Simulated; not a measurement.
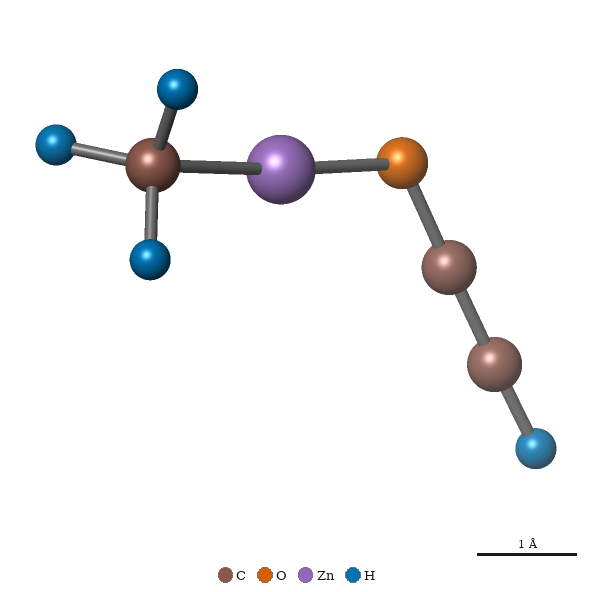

Starting geometry of the run.

Input:

```yaml
crystal:
  periodic: [false, false, false]
  atoms:
    - {symbol: C, position_ang: [-1.462470, 2.036764, 2.032410]}
    - {symbol: C, position_ang: [-0.560381, 1.792532, 1.271996]}
    - {symbol: O, position_ang: [0.405902, 1.553190, 0.468175]}
    - {symbol: Zn, position_ang: [0.549476, -0.032142, -0.405783]}
    - {symbol: C, position_ang: [0.793902, -1.665570, -1.375687]}
    - {symbol: H, position_ang: [-2.247564, 2.273624, 2.706386]}
    - {symbol: H, position_ang: [-0.146111, -2.217849, -1.417887]}
    - {symbol: H, position_ang: [1.122490, -1.453688, -2.394320]}
    - {symbol: H, position_ang: [1.544745, -2.286852, -0.885292]}
basis:
  gaussian: {orbitals: "6-31G*"}
hamiltonian: {xc: {name: PBE}, dispersion: d3bjatm}
md: {timestep: 2 fs, n_steps: 50, ensemble: nvt_langevin, temperature: 1500, initial_velocities: maxwell_boltzmann, friction: 0.01, seed: 361}
```

It was started with:

```sh
dft run in.yaml --threads 2 --pin off --events-out ev --progress --plain --max-ram 22528MiB --backend cpu
```

Result (its end):

```
mean field -53617.53381076 eV, -1970.4080242755 hartree, gradient 1.3e-5 eV, S^2 0.000000; 1 other end points of the search recorded, 0 dependent functions left out
the calculation of the forces begins
reference -53617.53385660 eV, -1970.4080259601 hartree; 30, 30 occupied and 74, 74 virtual orbitals, 1186 factors
md step    50: t =   100.00 fs  T =  1088.5 K  F+E_penalty+E_count = -53617.68088687 eV  E_kin = 1.266331 eV  (31 SCF iters, 5 dispersion substeps)
Total energy: -53617.68093271 eV, -1970.4134309075 hartree
Atom 0 at    -1.221267     2.757156     1.819445 Å, force    -1.781581     1.458892     0.231319 eV/Å
Atom 1 at    -0.452396     2.414135     0.916714 Å, force     1.217324    -2.129781    -1.651483 eV/Å
Atom 2 at     0.353462     1.772746     0.077505 Å, force    -0.630884     0.058351     0.843849 eV/Å
Atom 3 at     0.399566     0.017104    -0.614663 Å, force    -1.497162     4.522399     2.196386 eV/Å
Atom 4 at     0.808414    -1.231388    -1.748317 Å, force    -1.570667    -1.791013    -3.759974 eV/Å
Atom 5 at    -2.152708     3.367263     1.976830 Å, force     1.345483    -0.785053     0.182613 eV/Å
Atom 6 at     0.925730    -0.946913    -2.840771 Å, force     0.207061     0.449260     1.029252 eV/Å
Atom 7 at     1.761759    -1.422410    -1.329559 Å, force     1.489416    -1.762616     0.058776 eV/Å
Atom 8 at     0.011071    -2.023609    -1.891377 Å, force     1.221010    -0.020439     0.869263 eV/Å
Dipole moment:     0.131375    -0.780546    -0.519787 e Å
```

The run converged.

Time and hardware: the run behind this (9 atoms in its input) took 72 s of wall time on 2 threads of AMD EPYC 7R13. The host was shared, and the program was a development build.
